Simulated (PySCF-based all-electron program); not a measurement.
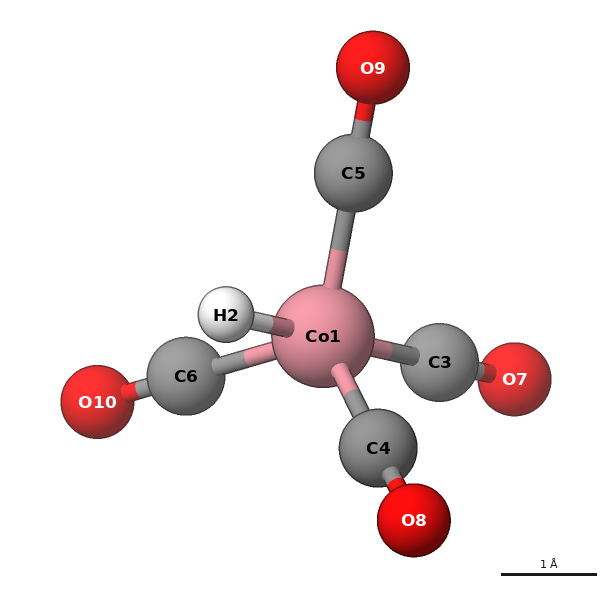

Figure drawn from computed geometries-based all-electron program.

The atoms are numbered. The species is neutral and a spin singlet. Geometry: a fixed input geometry, not necessarily a minimum.

> Describe the coordination of atom 4.

C4 has 2 neighbours (Co1 at 1.78, O8 at 1.15 Å); the arrangement is linear.

> Describe the coordination of atom 1.

Co1 has 5 neighbours (H2 at 1.49, C3 at 1.78, C4 at 1.78, C5 at 1.78, C6 at 1.78 Å); the arrangement is trigonal bipyramidal.

> Describe the coordination of atom 3.

C3 has 2 neighbours (Co1 at 1.78, O7 at 1.15 Å); the arrangement is linear.
